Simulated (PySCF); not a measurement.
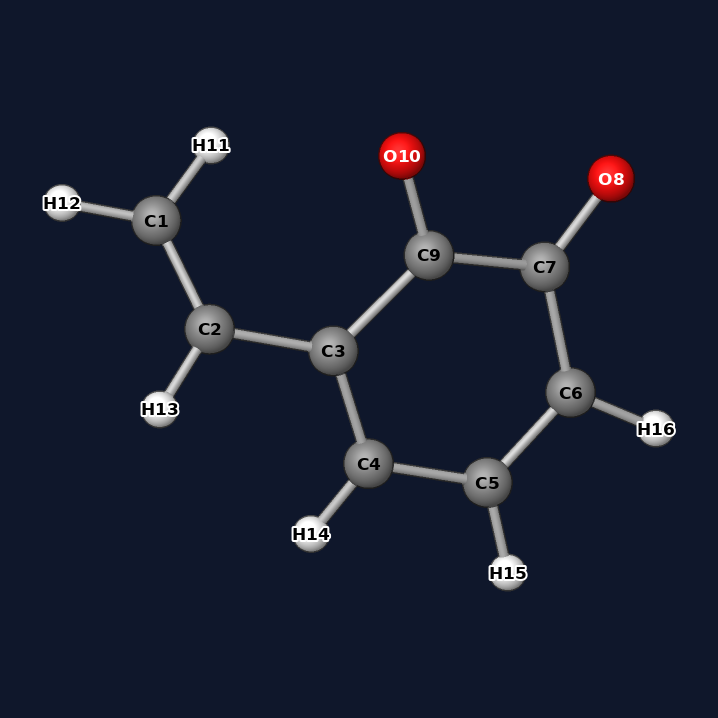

The questions are on isotropic NMR shieldings of the C atoms. Geometry: a frame of a GFN2-xTB molecular-dynamics simulation, not a minimum. Properties computed with GIAO PBE0/pcSseg-1 NMR shielding, non-relativistic, gas phase (PySCF 2.14.0).

Give the isotropic NMR shieldings of the C atoms atom by atom.

```tsv
atom	σ (ppm)
C1	40.5
C2	47.4
C3	34.9
C4	49.8
C5	27.3
C6	52.2
C7	7.7
C9	−4.2
```

The PBE0/pcSseg-1 NMR shielding run behind this (16 atoms in its input) took 93 s of wall time on one thread (processor not recorded).
